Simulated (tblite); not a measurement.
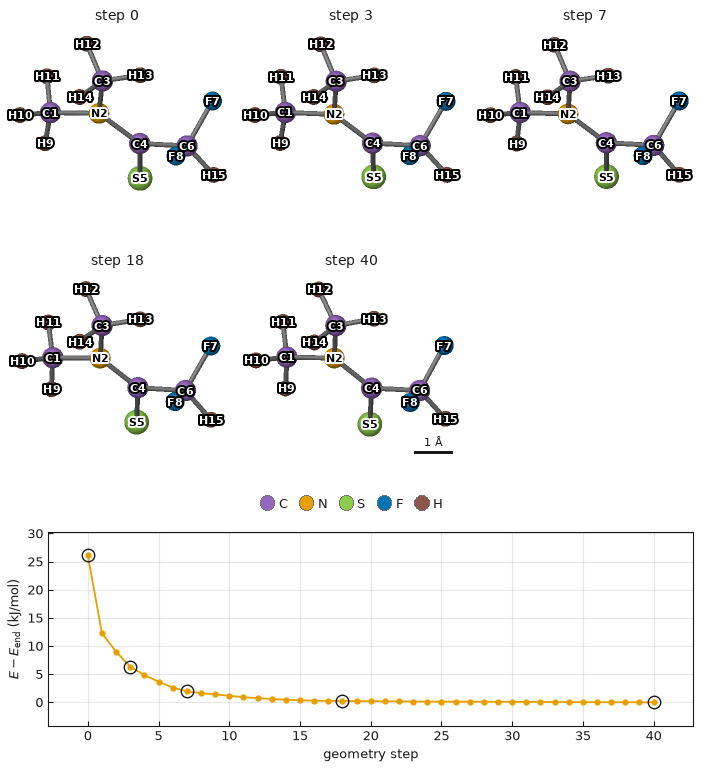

Frames of a relaxation of C₄H₇F₂NS, marked on the history of the run. A ball-and-stick model, seen from a free direction.

These are results of GFN2-xTB geometry optimisation, gas phase in tblite 0.8.0, not measurements. 

What happens along the run?

Answer. Over 40 geometry steps the energy falls by 26.1 kJ/mol. The largest move after the best rigid fit is that of S5, 0.17 Å. Largest moves by element: S 0.17 Å, H 0.17 Å, C 0.07 Å, F 0.06 Å, N 0.04 Å. Near-neighbour distances that change, for instance: N2–C4 1.407 → 1.333 Å, C4–S5 1.699 → 1.647 Å, C4–C6 1.533 → 1.514 Å, C1–H10 1.106 → 1.090 Å. Among the angles between lasting bonds that change: N2–C1–H9 114.1° → 109.5°, C3–N2–C4 121.8° → 125.1°, C1–N2–C4 123.2° → 120.6°. The run took 0.37 s on 1 thread of Arm Neoverse N1, with other jobs on the host. From step 0 to 3: S5 moves most (0.07 Å), energy −19.8 kJ/mol. From step 3 to 7: H9 moves most (0.07 Å), energy −4.38 kJ/mol. From step 7 to 18: H9 moves most (0.07 Å), energy −1.70 kJ/mol. From step 18 to 40: S5 moves most (0.08 Å), energy −0.24 kJ/mol.

```tsv
step	E − E(0), kJ/mol
0	0.00
1	-13.85
2	-17.15
3	-19.81
4	-21.29
5	-22.47
6	-23.53
7	-24.19
8	-24.51
9	-24.74
10	-24.98
12	-25.41
13	-25.55
15	-25.79
16	-25.86
18	-25.90
19	-25.92
21	-25.96
23	-26.00
24	-26.01
26	-26.03
27	-26.04
29	-26.05
31	-26.07
32	-26.08
34	-26.10
35	-26.11
37	-26.13
38	-26.13
40	-26.14
```
